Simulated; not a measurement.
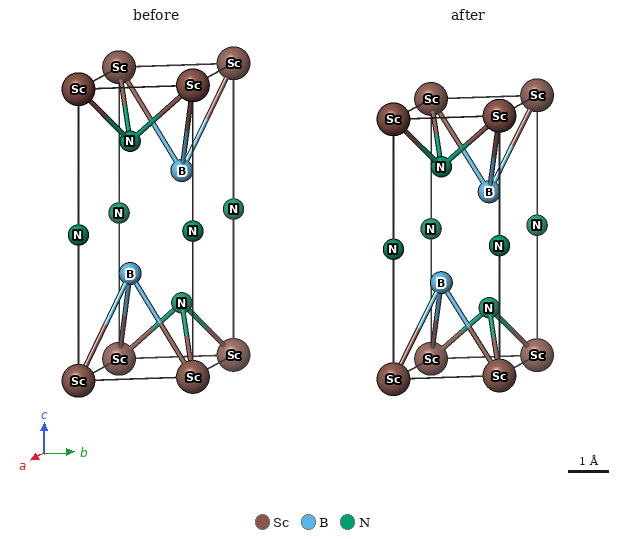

The structure of solid ScB₂N₃ (a generated structure, set up in P-3m1) (coarse preliminary run) before (left) and after (right) a relaxation, at one scale.

A ball-and-stick model of the cell of the calculation, seen slightly off an axis.

All numbers below come from DFT PBE, scalar-relativistic, plane waves, PAW. Set-up: plane-wave cutoff 420 eV; k-point mesh 6 × 6 × 2; occupations gaussian; smearing width 0.1 eV; no spin polarisation; cell and atoms relaxed; force threshold 0.04 eV/Å; at most 70 steps.

What changed between the two?

Answer. Over 6 accepted moves (8 points after the start) the energy falls by 2.326 eV per cell of the calculation. Largest force component: 0.38 eV/Å at the start, 0.003 eV/Å at the end. Pressure: −41.47 GPa at the start and 0.00 GPa at the end. At 2 points the geometry stayed and the basis and grid were re-selected for the new cell (energy shift of 15.1 meV per cell of the calculation at most each time). The largest moves relative to the cell, 0.035 Å, are those of N atoms. Largest moves by element: N 0.035 Å, B 0.016 Å. Sc stays in place. The volume changes by −23.5 %, with a = b 2.964 → 2.745 Å (−7.4 %), c 7.604 → 6.775 Å (−10.9 %). Some distances before and after: B–Sc 3.089 → 2.799 Å, Sc–Sc 2.964 → 2.745 Å, N–Sc 2.331 → 2.145 Å. The space group stays P-3m1 (No. 164). Cost: 25 s on 1 thread of Arm Neoverse N1, on a shared host, peak memory 0.32 GiB.

Limits of the set-up: the k-point mesh may be coarse for a cell with partly filled bands.
